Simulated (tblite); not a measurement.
# GFN2-xTB run of BH3BrO− (SMILES O[BH2-]Br)

What is the vertical ionisation energy of BH3BrO− at GFN2-xTB? 

Program for the calculation: tblite 0.8.0.

4 further runs of the same task are left out: 4 set aside as unsound or not needed.

## Step 1: Starting point

BH3BrO−: 6 atoms, total charge -1, spin state singlet. As SMILES, `O[BH2-]Br`. The shape is that of a GFN2-xTB optimisation. This is one conformer, not always the lowest.

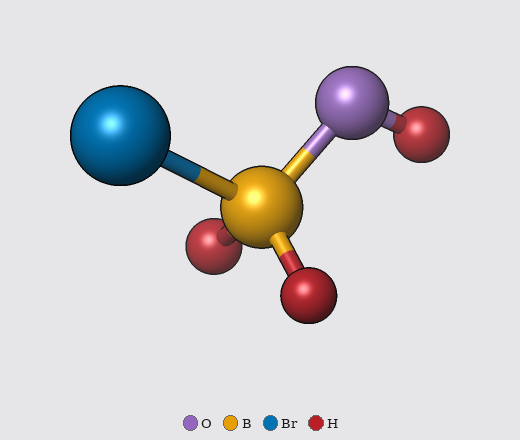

The structure, seen from a chosen angle (oxygen purple, boron amber, bromine blue, hydrogen red).

## Step 2: Energy and forces at GFN2-xTB

Input file start.xyz:

```xyz
6

O     -0.916460    -0.732450    -0.149690
B      0.226520     0.173640     0.035190
Br     1.516860    -0.770630     1.251950
H     -1.558130    -0.301590    -0.708590
H      0.820470     0.405600    -1.015130
H     -0.089260     1.225430     0.586270
```

Input file xtb_job.py:

```python
import json
import numpy as np
from tblite.interface import Calculator
from tblite.interface import symbols_to_numbers

symbols = list(map(str, np.loadtxt("start.xyz", skiprows=2, usecols=0, dtype=str, ndmin=1)))
numbers = np.array(symbols_to_numbers(symbols))
positions = np.loadtxt("start.xyz", skiprows=2, usecols=(1, 2, 3), ndmin=2) / 0.529177210903

calculator = Calculator("GFN2-xTB", numbers, positions, charge=-1, uhf=0)
calculator.set("verbosity", 0)
calculator.set("accuracy", 0.1)
calculator.add("spin-polarization", 1.0)
wfn = calculator.singlepoint()

print(f"Total energy: {wfn.get('energy') * 627.5095:.8f} kcal/mol")
eps = np.atleast_2d(wfn.get("orbital-energies")) * 27.211386
occ = np.atleast_2d(wfn.get("orbital-occupations"))
filled = occ.sum(axis=0) if eps.shape[0] == 1 else occ[0]
homo = np.nonzero(filled > 0.5)[0].max()
print(f"HOMO {eps[0, homo]:.4f} eV")
if homo + 1 < eps.shape[1]:
    print(f"LUMO {eps[0, homo + 1]:.4f} eV, gap {eps[0, homo + 1] - eps[0, homo]:.4f} eV")
mu = wfn.get("dipole") * 2.541746
print(f"|mu|: {np.linalg.norm(mu):.4f} D, components " + " ".join(f"{c:.4f}" for c in mu))
q = wfn.get("charges")
g = wfn.get("gradient")
print("atom     charge      dE/dx        dE/dy        dE/dz   (Eh/bohr)")
for i, s in enumerate(symbols):
    print(f"{s:<2}{i + 1:<3} {q[i]:9.4f} {g[i, 0]:12.7f} {g[i, 1]:12.7f} {g[i, 2]:12.7f}")
print(f"gradient norm {np.linalg.norm(g):.6f} Eh/bohr")
out = {k: np.asarray(wfn.get(k)).tolist() for k in ("energy", "gradient", "charges", "dipole", "orbital-energies", "orbital-occupations")}
out.update(symbols=symbols, positions=(positions * 0.529177210903).tolist())
json.dump(out, open("results.json", "w"))
```

Command:

```bash
$ python xtb_job.py
```

Log:

```text
Total energy: -7040.01257579 kcal/mol
HOMO -5.2275 eV
LUMO 3.2316 eV, gap 8.4592 eV
|mu|: 9.1210 D, components -6.2633 3.7886 -5.4415
atom     charge      dE/dx        dE/dy        dE/dz   (Eh/bohr)
O 1     -0.6068    0.0000323   -0.0001409    0.0000815
B 2      0.4352   -0.0000816    0.0000576   -0.0001210
Br3     -0.4735   -0.0001207    0.0002234   -0.0001502
H 4      0.2114   -0.0000923    0.0000751   -0.0000650
H 5     -0.2829    0.0001458   -0.0001080    0.0000860
H 6     -0.2833    0.0001165   -0.0001073    0.0001687
gradient norm 0.000501 Eh/bohr
```

Wall time 0.29 s (1 thread of Intel Xeon at 2.70GHz, shared host).

## Step 3: Doublet neutral BH3BrO, same level

Input file calc.py:

```python
# GFN2-xTB energy and gradient with ASE
import json
import numpy as np
from ase import Atom, Atoms
from tblite.ase import TBLite
from ase.units import kcal, mol as mol_
from ase.units import Debye

atoms = Atoms([
    Atom("O", (-0.916460, -0.732450, -0.149690)),
    Atom("B", (0.226520, 0.173640, 0.035190)),
    Atom("Br", (1.516860, -0.770630, 1.251950)),
    Atom("H", (-1.558130, -0.301590, -0.708590)),
    Atom("H", (0.820470, 0.405600, -1.015130)),
    Atom("H", (-0.089260, 1.225430, 0.586270)),
])
start = atoms.get_positions()

atoms.calc = TBLite(
    method="GFN2-xTB",
    multiplicity=2,
    accuracy=0.1,
    spin_polarization=1.0,
)
print(f"E: {atoms.get_potential_energy() / (kcal / mol_):.6f} kcal/mol")
print(f"Dipole: {np.linalg.norm(atoms.get_dipole_moment()) / Debye:.4f} D")
for a, q in zip(atoms, atoms.get_charges()):
    print(f"{a.symbol}{a.index + 1} {q:+.4f}")
print("Forces (eV/angstrom):")
for a, F in zip(atoms, atoms.get_forces()):
    print(f"{a.symbol:<2} {F[0]:11.6f} {F[1]:11.6f} {F[2]:11.6f}")
json.dump(dict(energy=atoms.get_potential_energy(), forces=atoms.get_forces().tolist(), dipole=atoms.get_dipole_moment().tolist(), charges=atoms.get_charges().tolist(),
               symbols=atoms.get_chemical_symbols(), start=start.tolist(), final=atoms.positions.tolist()), open("results.json", "w"))
```

Command:

```bash
$ python calc.py
```

Log:

```text
------------------------------------------------------------
  cycle        total energy    energy error   density error
------------------------------------------------------------
      1     -10.71675003307  -1.0757184E+01   2.3084961E-01
      2     -10.78939045428  -7.2640421E-02   2.4713743E-01
      3     -10.90958808369  -1.2019763E-01   1.1072861E-01
      4     -10.91435486300  -4.7667793E-03   7.2073433E-02
      5     -10.91157881022   2.7760528E-03   4.2277762E-02
      6     -10.91930450626  -7.7256960E-03   1.6110098E-02
      7     -10.91965239039  -3.4788414E-04   9.2676790E-03
      8     -10.91978732963  -1.3493924E-04   5.1882842E-03
      9     -10.91979188089  -4.5512552E-06   5.6447786E-03
     10     -10.91984161756  -4.9736668E-05   2.6048402E-03
     11     -10.91985808150  -1.6463944E-05   5.0559247E-04
     12     -10.91985647535   1.6061514E-06   4.9701538E-04
     13     -10.91985848391  -2.0085591E-06   1.3926808E-04
     14     -10.91985861473  -1.3082490E-07   9.5348477E-05
     15     -10.91985862787  -1.3134956E-08   2.3801908E-05
     16     -10.91985862926  -1.3938877E-09   7.9125197E-06
     17     -10.91985862911   1.5478463E-10   5.1043511E-06
     18     -10.91985862931  -2.0614266E-10   6.9429894E-07
------------------------------------------------------------

 total:                                   0.009 sec
E: -6852.314743 kcal/mol
Dipole: 4.8693 D
O1 -0.4649
B2 +0.3283
Br3 -0.1205
H4 +0.2916
H5 -0.0163
H6 -0.0182
Forces (eV/angstrom):
O     1.052222    1.121358    0.030906
B    -0.678963   -1.002782    0.144800
Br   -0.136208    0.229013   -0.203279
H    -0.229487   -0.163768   -0.054349
H    -0.245094    0.124344    0.467439
H     0.237530   -0.308165   -0.385517
```

Wall time 0.33 s (1 thread of Intel Xeon at 2.70GHz, shared host).

## Step 4: Summary of results

At GFN2-xTB:

| quantity | value |
| --- | --- |
| singlet BH3BrO−: total energy | -11.21897 Eh |
| singlet BH3BrO−: HOMO energy | -5.23 eV |
| singlet BH3BrO−: LUMO energy | 3.23 eV |
| singlet BH3BrO−: HOMO–LUMO gap | 8.46 eV |
| singlet BH3BrO−: largest force on an atom | 0.015 eV/Å |
| doublet neutral BH3BrO: total energy | -10.91986 Eh |
| doublet neutral BH3BrO: dipole moment | 4.87 D |
| doublet neutral BH3BrO: largest force on an atom | 1.538 eV/Å |
| vertical detachment energy (to the doublet neutral) | 8.139 eV |

The vertical ionisation energy comes to 8.14 eV (785 kJ/mol). No empirical shift is applied, and without it xTB methods put this difference several eV too high. Mulliken charges (doublet neutral BH3BrO) run from -0.46 on O1 to +0.33 on B2.
